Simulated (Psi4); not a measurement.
**Geometry relaxation, with input and output: SiF5 (charge −1) (part 1 of 3)**

SiF5, charge −1, computed with PBE/cc-pVDZ, RKS (Psi4 1.11).

The run did not end well. The geometry comes from this level: PBE0-D4/def2-TZVPD.

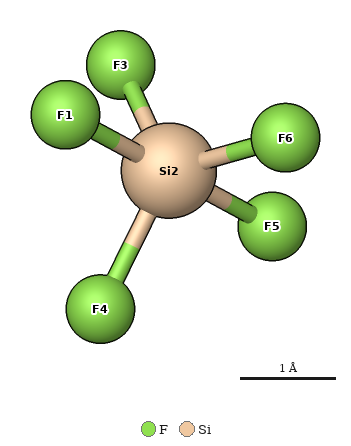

Fig. 1: The structure as given in the input (ball-and-stick view, seen at a tilt; atoms are numbered from 1 in the order of the input). Bond lengths as drawn: F–Si 1.63 to 1.67 Å.

## Input file (input.inp)
```
memory 1.6 GB

molecule m {
  -1 1
  F     -0.716900    -1.106000     1.023500
  Si     0.000000     0.000000     0.000000
  F     -1.466700     0.583500    -0.396400
  F      0.651500    -1.218400    -0.860200
  F      0.716500     1.105800    -1.024000
  F      0.815500     0.635100     1.257000
  symmetry c1
}

set basis cc-pVDZ
set reference rks
set puream true
set scf_type pk
set dft_radial_points 15
set dft_spherical_points 26
set g_convergence gau_tight
set geom_maxiter 50

E, wfn = optimize("pbe", return_wfn=True)
```

Hardware: 1 thread of Intel Xeon (Sapphire Rapids), 16 GiB of memory available, shared host.

Launched with:
```bash
psi4 -i input.inp -o input.out -n 1
```

## The program's output
```
Psi4 1.11 release

gradient() will perform analytic gradient computation.

   => Loading Basis Set <=

    Name: CC-PVDZ
    Role: ORBITAL
    Keyword: BASIS

         ---------------------------------------------------------
                                   SCF
                              RKS Reference
                        1 Threads,   1525 MiB Core
         ---------------------------------------------------------

  ==> Geometry <==

    Molecular point group: c1
    Full point group: C1

    Geometry (in Angstrom), charge = -1, multiplicity = 1:

       Center              X                  Y                   Z               Mass
    ------------   -----------------  -----------------  -----------------  -----------------
         F           -0.716884550243    -1.106000000000     1.023515449757    18.998403162730
         SI           0.000015449757     0.000000000000     0.000015449757    27.976926534650
         F           -1.466684550243     0.583500000000    -0.396384550243    18.998403162730
         F            0.651515449757    -1.218400000000    -0.860184550243    18.998403162730
         F            0.716515449757     1.105800000000    -1.023984550243    18.998403162730
         F            0.815515449757     0.635100000000     1.257015449757    18.998403162730

  Running in c1 symmetry.

  Rotational constants: A =      0.11167  B =      0.09300  C =      0.09297 [cm^-1]
  Rotational constants: A =   3347.67523  B =   2788.00933  C =   2787.25708 [MHz]
  Nuclear repulsion =  371.609766715428236

  Charge       = -1
  Multiplicity = 1
  Electrons    = 60
  Nalpha       = 30
  Nbeta        = 30

  ==> Algorithm <==

  SCF Algorithm Type is PK.
  DIIS enabled.
  MOM disabled.
  Fractional occupation disabled.
  Guess Type is SAD.
  Energy threshold   = 1.00e-08
  Density threshold  = 1.00e-08
  Integral threshold = 1.00e-12

  ==> Primary Basis <==

  Basis Set: CC-PVDZ
    Blend: CC-PVDZ
    Number of shells: 38
    Number of basis functions: 88
    Number of Cartesian functions: 94
    Spherical Harmonics?: true
    Max angular momentum: 2

  ==> DFT Potential <==

   => LibXC <=

    Version 7.1.2

   => Composite Functional: PBE <=

    PBE GGA Exchange-Correlation Functional

    Deriv               =              1
    GGA                 =           TRUE
    Meta                =          FALSE

    Exchange Hybrid     =          FALSE
    MP2 Hybrid          =          FALSE

   => Exchange Functionals <=

    1.0000     XC_GGA_X_PBE

   => Correlation Functionals <=

    1.0000     XC_GGA_C_PBE

   => LibXC Density Thresholds  <==

    XC_GGA_C_PBE:  1.00E-12
    XC_GGA_X_PBE:  1.00E-15

   => Molecular Quadrature <=

    Radial Scheme          =       TREUTLER
    Pruning Scheme         =           NONE
    Nuclear Scheme         =       TREUTLER

    Blocking Scheme        =         OCTREE
    BS radius alpha        =              1
    Pruning alpha          =              1
    Radial Points          =             15
    Spherical Points       =             26
    Total Points           =           2266
    Total Blocks           =             31
    Max Points             =            189
    Max Functions          =             88
    Weights Tolerance      =       1.00E-15

  ==> Integral Setup <==

  Using in-core PK algorithm.
   Calculation information:
      Number of atoms:                   6
      Number of AO shells:              38
      Number of primitives:            160
      Number of atomic orbitals:        94
      Number of basis functions:        88

      Integral cutoff                 1.00e-12
      Number of threads:                 1

  Performing in-core PK
  Using 15338972 doubles for integral storage.
  We computed 246079 shell quartets total.
  Whereas there are 274911 unique shell quartets.

  ==> DiskJK: Disk-Based J/K Matrices <==

    J tasked:                  Yes
    K tasked:                   No
    wK tasked:                  No
    Memory [MiB]:             1138
    Schwarz Cutoff:          1E-12

  Cached 100.0% of DFT collocation blocks in 0.005 [GiB].

  Minimum eigenvalue in the overlap matrix is 2.9215458684E-02.
  Reciprocal condition number of the overlap matrix is 9.3197078753E-03.
    Using symmetric orthogonalization.

  ==> Pre-Iterations <==

  SCF Guess: Superposition of Atomic Densities via on-the-fly atomic UHF (no occupation information).

   -------------------------
    Irrep   Nso     Nmo
   -------------------------
     A         88      88
   -------------------------
    Total      88      88
   -------------------------

  ==> Iterations <==

                        Total Energy        Delta E     RMS |[F,P]|

   @RKS iter SAD:  -787.82643714414951   -7.87826e+02   0.00000e+00
   @RKS iter   1:  -788.25370026006487   -4.27263e-01   1.00641e-02 ADIIS/DIIS
   @RKS iter   2:  -787.90160507344922    3.52095e-01   1.57666e-02 ADIIS/DIIS
   @RKS iter   3:  -788.48911464285561   -5.87510e-01   1.05154e-03 ADIIS/DIIS
   @RKS iter   4:  -788.49191433431429   -2.79969e-03   4.48404e-04 ADIIS/DIIS
   @RKS iter   5:  -788.49237457252229   -4.60238e-04   1.13509e-04 ADIIS/DIIS
   @RKS iter   6:  -788.49240605452565   -3.14820e-05   2.19504e-05 DIIS
   @RKS iter   7:  -788.49240708042691   -1.02590e-06   8.81743e-06 DIIS
   @RKS iter   8:  -788.49240728245775   -2.02031e-07   6.66212e-07 DIIS
   @RKS iter   9:  -788.49240728347525   -1.01750e-09   5.29431e-08 DIIS
   @RKS iter  10:  -788.49240728347854   -3.29692e-12   3.73099e-08 DIIS
   @RKS iter  11:  -788.49240728348354   -5.00222e-12   3.21409e-09 DIIS
  Energy and wave function converged.

  ==> Post-Iterations <==

   Electrons on quadrature grid:
      Ntotal   =   60.0835503094 ; deviation = 8.355e-02

    Orbital Energies [Eh]
    ---------------------

    Doubly Occupied:

       1A    -65.334597     2A    -24.042853     3A    -24.042058
       4A    -24.014014     5A    -23.983355     6A    -23.983346
       7A     -4.942320     8A     -3.359415     9A     -3.358797
      10A     -3.356639    11A     -0.889318    12A     -0.856148
      13A     -0.855156    14A     -0.821821    15A     -0.804684
      16A     -0.303260    17A     -0.235248    18A     -0.222047
      19A     -0.221030    20A     -0.163498    21A     -0.157309
      22A     -0.154479    23A     -0.149473    24A     -0.149059
      25A     -0.118518    26A     -0.106360    27A     -0.079998
      28A     -0.075518    29A     -0.057452    30A     -0.054104

    Virtual:

      31A      0.245786    32A      0.305204    33A      0.330386
      34A      0.359052    35A      0.494839    36A      0.506806
      37A      0.506972    38A      0.601210    39A      0.647618
      40A      0.651394    41A      0.866030    42A      0.867677
      43A      0.941445    44A      1.262984    45A      1.271191
      46A      1.304235    47A      1.304859    48A      1.325834
      49A      1.327174    50A      1.365246    51A      1.430385
      52A      1.435851    53A      1.438940    54A      1.535164
      55A      1.538083    56A      1.561816    57A      1.580219
      58A      1.701123    59A      2.345935    60A      2.348412
      61A      2.373643    62A      2.422897    63A      2.520310
      64A      3.608424    65A      3.631322    66A      3.637815
      67A      3.661256    68A      3.671492    69A      3.680749
      70A      3.681224    71A      3.687348    72A      3.688345
      73A      3.697885    74A      3.700325    75A      3.709927
      76A      3.710735    77A      3.719113    78A      3.723433
      79A      3.724725    80A      3.778275    81A      3.814513
      82A      3.848493    83A      3.874428    84A      3.985929
      85A      3.989167    86A      3.997675    87A      4.078860
      88A      4.094151

    Final Occupation by Irrep:
              A
    DOCC [    30 ]
    NA   [    30 ]
    NB   [    30 ]

  @RKS Final Energy:  -788.49240728348354

   => Energetics <=

    Nuclear Repulsion Energy =            371.6097667154282362
    One-Electron Energy =               -1854.2809839928704605
    Two-Electron Energy =                 767.5175174445460016
    DFT Exchange-Correlation Energy =     -73.3387074505872505
    Empirical Dispersion Energy =           0.0000000000000000
    VV10 Nonlocal Energy =                  0.0000000000000000
    Total Energy =                       -788.4924072834835442

Computation Completed

Properties will be evaluated at   0.000000,   0.000000,   0.000000 [a0]

Properties computed using the SCF density matrix

 Multipole Moments:

 ------------------------------------------------------------------------------------
     Multipole            Electronic (a.u.)      Nuclear  (a.u.)        Total (a.u.)
 ------------------------------------------------------------------------------------

 L = 1.  Multiply by 2.5417464519 to convert [e a0] to [Debye]
 Dipole X            :         -0.0130557            0.0000218           -0.0130339
 Dipole Y            :         -0.0128970           -0.0000000           -0.0128970
 Dipole Z            :         -0.0230724            0.0000218           -0.0230506
 Magnitude           :                                                    0.0294541

 ------------------------------------------------------------------------------------

	total time  =          5 seconds =       0.08 minutes

         ------------------------------------------------------------
                                   SCF GRAD
         ------------------------------------------------------------

  ==> Geometry <==

    Molecular point group: c1
    Full point group: C1

    Geometry (in Angstrom), charge = -1, multiplicity = 1:

       Center              X                  Y                   Z               Mass
    ------------   -----------------  -----------------  -----------------  -----------------
         F           -0.716884550243    -1.106000000000     1.023515449757    18.998403162730
         SI           0.000015449757     0.000000000000     0.000015449757    27.976926534650
         F           -1.466684550243     0.583500000000    -0.396384550243    18.998403162730
         F            0.651515449757    -1.218400000000    -0.860184550243    18.998403162730
         F            0.716515449757     1.105800000000    -1.023984550243    18.998403162730
         F            0.815515449757     0.635100000000     1.257015449757    18.998403162730

  Nuclear repulsion =  371.609766715428236

  ==> Basis Set <==

  Basis Set: CC-PVDZ
    Blend: CC-PVDZ
    Number of shells: 38
    Number of basis functions: 88
    Number of Cartesian functions: 94
    Spherical Harmonics?: true
    Max angular momentum: 2

  ==> DirectJKGrad: Integral-Direct SCF Gradients <==

    Gradient:                    1
    J tasked:                  Yes
    K tasked:                   No
    wK tasked:                  No
    Integrals threads:           1
    Schwarz Cutoff:          1E-12

   => Molecular Quadrature <=

    Radial Scheme          =       TREUTLER
    Pruning Scheme         =           NONE
    Nuclear Scheme         =       TREUTLER

    Blocking Scheme        =         OCTREE
    BS radius alpha        =              1
    Pruning alpha          =              1
    Radial Points          =             15
    Spherical Points       =             26
    Total Points           =           2266
    Total Blocks           =             31
    Max Points             =            189
    Max Functions          =             88
    Weights Tolerance      =       1.00E-15

  -Total Gradient:
     Atom            X                  Y                   Z
    ------   -----------------  -----------------  -----------------
       1       -0.074927841500    -0.117209770380     0.112157868511
       2       -0.012631499847    -0.010993477543    -0.020718268772
       3        0.001132725244     0.037265292125     0.041097291725
       4        0.038060184832     0.004078028388     0.030963866174
       5        0.078448220811     0.119706495171    -0.106994336318
       6        0.097293477871     0.083226125697     0.158084476814

	total time  =         15 seconds =       0.25 minutes

    			-----------------------------------------

    			 OPTKING 3.0: for geometry optimizations

    			        with contributions from

    			-----------------------------------------

	                            ===> Fragment 1 <==

	 Z (Atomic Numbers)          Masses                          Geom
	       9.000000            18.998403         -1.35471546 -2.09003709  1.93416389
	      14.000000            27.976927          0.00002920  0.00000000  0.00002920
	       9.000000            18.998403         -2.77163211  1.10265519 -0.74905824
	       9.000000            18.998403          1.23118577 -2.30244231 -1.62551322
	       9.000000            18.998403          1.35401796  2.08965915 -1.93505036
	       9.000000            18.998403          1.54110085  1.20016506  2.37541494
```

The Psi4 run behind this (6 atoms in its input) was stopped at its time limit after 3.8 min of wall time on one thread of Intel Xeon Platinum 8488C (Sapphire Rapids). The machine was shared with other jobs, which can slow a run.
